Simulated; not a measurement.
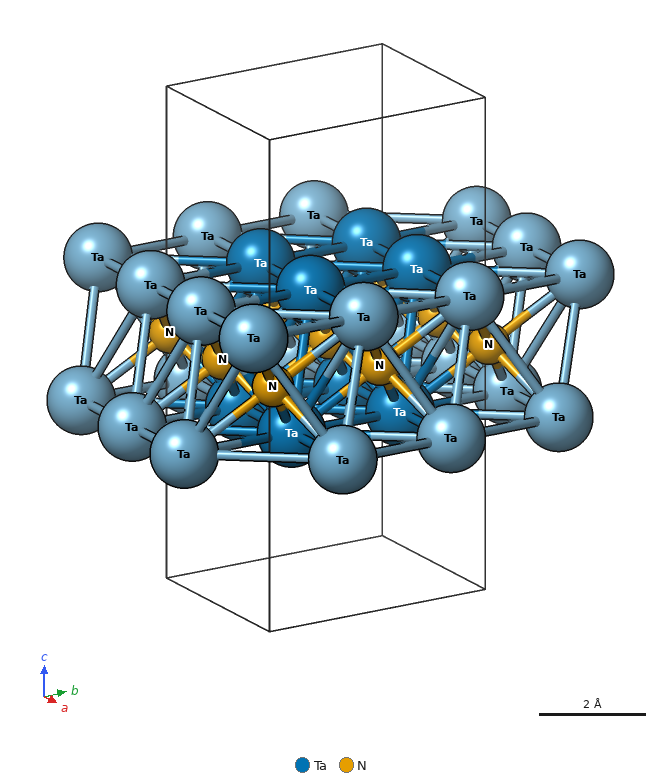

*The structure as given in the input (ball-and-stick view of the cell of the calculation, with the vacuum cut short, seen slightly off an axis; neighbours outside the cell are drawn fainter). An atom can appear more than once, as a periodic image.*

**Single-point calculation of Ta2N**

System: Ta2N (slab, 12 atoms in the cell).
Method: DFT PBE+D3(BJ), scalar-relativistic, plane waves, PAW, no spin polarisation.

It belongs to a series of runs on one base structure; here: the slab alone at its places under the adsorbate. Figures and captions count atoms from 1; the log counts them from 0 in places.

### Input file
```yaml
crystal:
  lattice:
    - [6.1529513354, 0.0, 0.0]
    - [-3.0764756677, 5.3286121647, 0.0]
    - [0.0, 0.0, 25.2636701582]
  atoms:
    - { symbol: Ta, position: [0.1762817854, 0.3525635708, 0.4929832079] }
    - { symbol: Ta, position: [0.1759403947, 0.8426070661, 0.4928468618] }
    - { symbol: Ta, position: [0.6731629375, 0.3463258751, 0.4932328469] }
    - { symbol: Ta, position: [0.6666666715, 0.8426070661, 0.4928468618] }
    - { symbol: Ta, position: [0.3378135396, 0.1782719002, 0.3966078794] }
    - { symbol: Ta, position: [0.3397646353, 0.6795292706, 0.3967752433] }
    - { symbol: Ta, position: [0.8404583606, 0.1782719002, 0.3966078794] }
    - { symbol: Ta, position: [0.8407153084, 0.6814306167, 0.3966057101] }
    - { symbol: "N", position: [0.0065564124, 0.0131128247, 0.4442181085] }
    - { symbol: "N", position: [0.0016835707, 0.5101462501, 0.4443759311] }
    - { symbol: "N", position: [0.5088263984, 0.0176527967, 0.4445060393] }
    - { symbol: "N", position: [0.5084626794, 0.5101462501, 0.4443759311] }
basis:
  ecutwfc: 420.0
  fft_grid_basis: typed
kpoints:
  mp_grid: { grid: [6, 6, 1] }
hamiltonian:
  xc: pbe
  dispersion: d3bj
  pseudopotentials: { kind: paw }
scf:
  occupations: { method: gaussian, width: 0.05 }
output:
  forces: true
  eigenvalues: true
  write_density: true
  volumetric_format: npy
efield:
  axis: 3
  dipole_correction: true
  ramp_width: 0.04
```

Launched with:
```bash
dft run input.yaml --threads 4 --pin off --max-ram 8847MiB --backend cpu --events-out ev --progress --plain --runs-dir out
```

### What the program printed
```
Engine: dft, aarch64-unknown-linux-gnu
Pseudopotentials: kind: paw
Pseudopotential: Ta, paw, valence charge 13, recommended cutoff 420 eV (normal), Ta.paw
Pseudopotential: N, paw, valence charge 5, recommended cutoff 420 eV (normal), N.paw
Functional definition: PBE
  parameter kappa = 0.804
  parameter beta = 0.06672455060314922
  exchange = pbe_x(kappa = kappa, mu = beta*pi^2/3)
  correlation = pbe_c(beta = beta)
Crystal: 12 atoms, lattice volume = 828.312 Å³
Basis set: ecut = 420 eV, 16183 PW (Γ), exchange–correlation on 90×90×360 points (8 copies of the dense FFT grid, shifted against one another)
Bands: 75, of which v1, the nominal top of the filled ones, is band 62 counted from 1 (61 counted from 0)
Symmetry: 2 space group operations
Space group: Cm (ITA 8), of the structure as read, at distance tolerance 9.4e-5 Å
k-points: 13 of 36 (time reversal used)
Non-local potential: Ta, projectors of the file, l = 0: 3, l = 1: 2, l = 2: 2, l = 3: 1
Non-local potential: N, projectors of the file, l = 0: 2, l = 1: 2, l = 2: 1
PAW form: soft (Blöchl's): semilocal exchange-correlation on the pseudo side does not see the compensation charge
PAW one-centre angular grid: Ta, 590 points (default); XC on 64 Gauss nodes
PAW one-centre angular grid: N, 110 points (default); XC on 64 Gauss nodes
Initial density: superposition of atomic densities (neutral atoms: chi_scale 0, normalization atom), corrected by the library's trained network
Initial wavefunctions: pseudopotential atomic-orbital guess
Functional: x = pbe(κ = 0.804, μ = 0.2195149727645171), c = pbe(β = 0.06672455060314922)
SCF iter   1: F=—  HF=-80994.642876 eV  |F-HF|=—  |Δ(HF+E_count)|=         —  Δρ=5.89e-3  dr2=2.48e-1  ethr=1.77e-3  p=-0.010 e·Å  D=-2.25e-3 V/Å  ΔV_dip=0.06 eV  dr2_dipole=1.72e-3  V_vac-E_F(+/−)=5.01/4.95 eV  ⟨swp⟩=9.5  Hψ=5003  notcnv=0  defer=1
efield: sawtooth ramp at fractional position 0.9249 (placed from the atoms, in the widest stretch of the axis that holds none; the zero of the levels goes with the place), width 0.0400; the density the first Hamiltonian is built on has a dipole p = -0.010 e·Å; the dipole correction subtracts the counter field D = -2.25e-3 V/Å, which shifts the + side's vacuum level by +0.06 eV against the − side's; the planar-averaged density in the ramp window peaks in size at 3.8e-6 e/Å³
preconditioner: auto → LDOS  [metal: Δε(μ)=0.022 eV  Ē_g=7.149 eV  σ=0.050 eV  W_gap=0.24  n_scr=92 (ndim 8)  ℏωp=10.0 eV  f_vac=0.716  D(μ)=15.05/eV (n_scr^D=80)  β→1.0]
SCF iter   2: F=—  HF=-80994.605789 eV  |F-HF|=—  |Δ(HF+E_count)|=   3.71e-2  Δρ=1.32e-3  dr2=2.35e-2  ethr=2.00e-4  p=-0.004 e·Å  D=-8.90e-4 V/Å  ΔV_dip=0.02 eV  dr2_dipole=4.06e-5  V_vac-E_F(+/−)=4.85/4.83 eV  ⟨swp⟩=2.8  Hψ=1631  notcnv=0  defer=75
SCF iter   3: F=—  HF=-80994.607775 eV  |F-HF|=—  |Δ(HF+E_count)|=   1.99e-3  Δρ=7.81e-4  dr2=9.78e-3  ethr=1.90e-5  p=-0.003 e·Å  D=-6.04e-4 V/Å  ΔV_dip=0.02 eV  dr2_dipole=1.20e-4  V_vac-E_F(+/−)=4.82/4.80 eV  ⟨swp⟩=3.0  Hψ=1732  notcnv=0  defer=75
SCF iter   4: F=—  HF=-80994.606079 eV  |F-HF|=—  |Δ(HF+E_count)|=   1.70e-3  Δρ=1.86e-4  dr2=5.44e-4  ethr=7.89e-6  p=-0.002 e·Å  D=-4.55e-4 V/Å  ΔV_dip=0.01 eV  dr2_dipole=7.61e-6  V_vac-E_F(+/−)=4.83/4.82 eV  ⟨swp⟩=2.9  Hψ=1851  notcnv=0  defer=75
SCF iter   5: F=—  HF=-80994.606038 eV  |F-HF|=—  |Δ(HF+E_count)|=   4.06e-5  Δρ=3.70e-5  dr2=1.77e-5  ethr=4.39e-7  p=-0.002 e·Å  D=-3.68e-4 V/Å  ΔV_dip=0.01 eV  dr2_dipole=5.60e-7  V_vac-E_F(+/−)=4.83/4.82 eV  ⟨swp⟩=2.6  Hψ=1691  notcnv=0  defer=75
SCF iter   6: F=—  HF=-80994.606211 eV  |F-HF|=—  |Δ(HF+E_count)|=   1.72e-4  Δρ=1.23e-5  dr2=4.20e-6  ethr=1.43e-8  p=-0.002 e·Å  D=-3.64e-4 V/Å  ΔV_dip=0.01 eV  dr2_dipole=5.20e-7  V_vac-E_F(+/−)=4.83/4.82 eV  ⟨swp⟩=2.7  Hψ=1706  notcnv=0  defer=75
SCF iter   7: F=—  HF=-80994.606211 eV  |F-HF|=—  |Δ(HF+E_count)|=   3.13e-7  Δρ=3.74e-6  dr2=3.02e-7  ethr=3.39e-9  p=-0.002 e·Å  D=-3.53e-4 V/Å  ΔV_dip=0.01 eV  dr2_dipole=2.23e-8  V_vac-E_F(+/−)=4.83/4.82 eV  ⟨swp⟩=2.4  Hψ=1319  notcnv=0  defer=75
SCF iter   8: F=-80994.606211 eV  HF=-80994.606211 eV  |F-HF|=9.60e-9  |Δ(HF+E_count)|=   2.50e-7  Δρ=1.46e-6  dr2=4.94e-8  ethr=8.06e-11  p=-0.002 e·Å  D=-3.53e-4 V/Å  ΔV_dip=0.01 eV  dr2_dipole=3.61e-9  V_vac-E_F(+/−)=4.83/4.82 eV  ⟨swp⟩=15.2  Hψ=5212  notcnv=0
SCF 1 converged in 8 iterations: F = -80994.606211 eV  dr2 = 4.94e-8
  greatest PAW one-centre occupation: 0.999 electrons in one spin orbital (limit 2), on the Ta atom at site 6 (counted from 0), in its partial waves of l = 0
SCF converged after 8 iterations
Free energy (F): -80994.606211 eV
Harris-Foulkes:  -80994.606211 eV  (|F-HF|=9.60e-9)
Internal energy: -80994.591297 eV  (E = F + TS)
E sigma→0 (E₀):  -80994.598754 eV
Entropy (-TS):   -0.014914 eV (-1.243 meV/atom)
Fermi energy:    0.049351 eV
Dipole field:    D = -0.000313 V/Å  (p = -0.001433 e·Å, saw-weighted, corrected)
Work function:   Φ+ = 4.8314 eV   Φ− = 4.8235 eV
Levels:          The Fermi level and band energies are counted from a zero that moves with the ramp; work functions are not
--- Per-component energies (eV) ---
  E_band       = -3131.591008
  E_kinetic    = 3442.454747
  E_local      = -129282.775196  (includes V_loc(G=0)·N_el)
  E_nonlocal   = 292.714659
  E_hartree    = 62660.930690
  E_xc         = -1980.450092
  E_vxc        = -1927.830557  (∫ρ·V_xc dr)
  E_paw        = -67680.138700  (= ΣΔE_a)
  E_vpaw       = -978.021100  (= ΣTr[D̂ρ^β])
  E_aug_tail   = 0.001742  (compensation charges beyond the density's cutoff)
  E_efield     = 0.000000  (sawtooth field / dipole correction)
  E_vefield    = -0.000174  (∫n·V_field dr)
  E_ewald      = 51556.081449
  E_disp       = -3.410596  (pairwise vdW)
  E_smearing   = -0.014914  (= −TS)
  E_closure    = 0.000000  (closes the sum)
  Σ components = -80994.606211   (vs F -80994.606211, Δ=0.00e0)
--- Forces (eV/Å), atoms counted from 1 ---
  atom   1  Ta     0.00000000    -0.47578124    -0.90095605
  atom   2  Ta    -0.40576901     0.24896397    -0.87959119
  atom   3  Ta     0.00000000    -0.00266624    -0.62369996
  atom   4  Ta     0.40576901     0.24896397    -0.87959119
  atom   5  Ta     0.06278955     0.04399777     0.63556626
  atom   6  Ta     0.00000000    -0.00362562     0.71729846
  atom   7  Ta    -0.06278955     0.04399777     0.63556626
  atom   8  Ta     0.00000000    -0.08508382     0.65231507
  atom   9  N      0.00000000    -0.00320904     0.52411897
  atom  10  N      0.06071101     0.03156654     0.04369012
  atom  11  N      0.00000000    -0.07869513     0.03152905
  atom  12  N     -0.06071101     0.03156654     0.04369012
  max |Σ_I F_I| component: 6.41e-5 eV/Å
--- Band table (eV; the first three rows and the last of 13) ---
  k-point 0: bands = ["-68.6629", "-68.6293", "-68.6097", "-68.6071", "-68.5952", "-68.5715", "-68.5675", "-68.5323", "-35.6736", "-35.5868", "-35.5866", "-35.5857", "-35.5073", "-35.5023", "-35.5021", "-35.2145", "-35.2130", "-35.2123", "-35.1134", "-35.0996", "-35.0973", "-35.0436", "-35.0204", "-35.0117", "-35.0114", "-34.8688", "-34.8682", "-34.8635", "-34.8176", "-34.8174", "-34.7546", "-34.7539", "-17.4029", "-16.7604", "-16.7598", "-16.6808", "-8.5993", "-8.4743", "-8.4422", "-8.4402", "-6.6405", "-6.6386", "-6.5733", "-6.3840", "-6.3718", "-6.3710", "-6.2559", "-6.2546", "-3.7944", "-3.7721", "-3.7717", "-2.9163", "-1.0115", "-0.9478", "-0.4719", "-0.4714", "-0.3180", "-0.2891", "-0.2890", "-0.1616", "-0.1361", "-0.1356", "0.9008", "0.9195", "0.9235", "1.2073", "1.4342", "1.4358", "1.5450", "1.5456", "1.5665", "2.0503", "2.0611", "2.0627", "2.1894"]
  k-point 1: bands = ["-68.6604", "-68.6288", "-68.6097", "-68.6090", "-68.5946", "-68.5731", "-68.5675", "-68.5326", "-35.6615", "-35.5755", "-35.5687", "-35.5615", "-35.4908", "-35.4832", "-35.4689", "-35.2172", "-35.2068", "-35.1961", "-35.1259", "-35.1164", "-35.0983", "-35.0474", "-35.0265", "-35.0161", "-34.9990", "-34.8956", "-34.8890", "-34.8617", "-34.8552", "-34.8295", "-34.7932", "-34.7591", "-17.3452", "-16.7812", "-16.7533", "-16.6825", "-8.4236", "-8.3797", "-8.3453", "-8.3282", "-6.6649", "-6.6110", "-6.5749", "-6.5361", "-6.5204", "-6.4644", "-6.3543", "-6.2434", "-3.6673", "-3.5311", "-3.5195", "-2.6687", "-1.1930", "-0.9385", "-0.7811", "-0.6352", "-0.4560", "-0.4225", "-0.4174", "-0.3510", "-0.3457", "-0.2709", "0.5363", "0.5460", "0.8813", "0.9508", "1.3166", "1.5874", "1.6066", "1.6759", "1.7862", "1.8314", "1.9489", "1.9512", "2.2748"]
  k-point 2: bands = ["-68.6546", "-68.6284", "-68.6132", "-68.6097", "-68.5926", "-68.5768", "-68.5675", "-68.5330", "-35.6296", "-35.5618", "-35.5329", "-35.5295", "-35.4336", "-35.4278", "-35.3687", "-35.2281", "-35.2218", "-35.1553", "-35.1400", "-35.1374", "-35.1134", "-35.0430", "-35.0327", "-35.0299", "-34.9714", "-34.9711", "-34.9427", "-34.9330", "-34.8910", "-34.8740", "-34.8351", "-34.7740", "-17.1975", "-16.8653", "-16.7391", "-16.6764", "-8.1342", "-8.0815", "-8.0468", "-7.9679", "-7.0696", "-6.8413", "-6.8280", "-6.8021", "-6.5456", "-6.4849", "-6.3140", "-6.2164", "-3.3273", "-2.8730", "-2.8547", "-2.3141", "-1.7068", "-1.4382", "-1.3704", "-0.9334", "-0.9220", "-0.8702", "-0.7579", "-0.7211", "-0.3152", "0.0683", "0.1090", "0.1788", "0.7933", "0.8538", "1.1592", "1.3684", "1.5388", "1.6939", "1.7196", "1.7422", "1.7635", "1.7720", "1.9072"]
  k-point 12: bands = ["-68.6505", "-68.6288", "-68.6166", "-68.6092", "-68.5920", "-68.5756", "-68.5698", "-68.5332", "-35.6043", "-35.5647", "-35.5381", "-35.4807", "-35.4112", "-35.3466", "-35.3031", "-35.2869", "-35.2165", "-35.1676", "-35.1561", "-35.1255", "-35.0884", "-35.0631", "-35.0473", "-35.0260", "-35.0155", "-34.9954", "-34.9698", "-34.9472", "-34.9112", "-34.8785", "-34.8481", "-34.8033", "-17.0814", "-16.9140", "-16.7956", "-16.6452", "-7.9143", "-7.8789", "-7.8299", "-7.6305", "-7.3374", "-7.2044", "-6.9804", "-6.7841", "-6.6445", "-6.4042", "-6.3687", "-6.3004", "-2.9327", "-2.6890", "-2.3534", "-2.0760", "-1.8070", "-1.4867", "-1.4420", "-1.4177", "-1.2851", "-1.1657", "-0.9452", "-0.8870", "-0.3344", "-0.2201", "0.0796", "0.1382", "0.2639", "0.7591", "1.1191", "1.2228", "1.6262", "1.6713", "1.7693", "1.8253", "1.8628", "1.9520", "2.2060"]
```

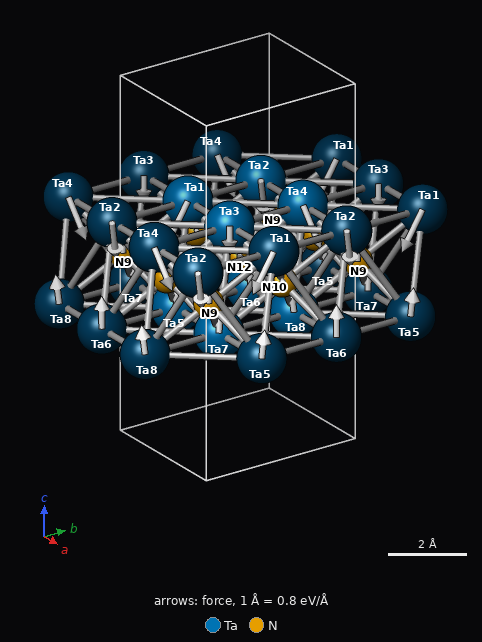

*Forces on the atoms as white arrows (ball-and-stick view of the cell of the calculation, with the vacuum cut short, seen slightly off an axis; neighbours outside the cell are drawn fainter; atoms are numbered from 1 in the order of the input).*

The largest act on Ta1 (1.02 eV/Å); Ta2, Ta4 (1.00 eV/Å); Ta6 (0.72 eV/Å); Ta8 (0.66 eV/Å), among others. The geometry is not a stationary point of this energy.

### Summary

```tsv
quantity	value
outcome	converged
electrons treated	124
free energy	−80994.6062 eV
work function, top face	4.83 eV
work function, bottom face	4.82 eV
Fermi energy	0.049 eV
gap on the k-point mesh	none (metallic)
work function (upper face)	4.83 eV
largest force (length of the vector)	1.019 eV/Å
hardware	4 threads of Arm Neoverse V2, 24 GiB of memory available, shared host
wall time	16 s (CPU time 63 s)
peak memory	1.8 GiB
```

### Notes

Spin–orbit coupling is left out, which matters for Ta.
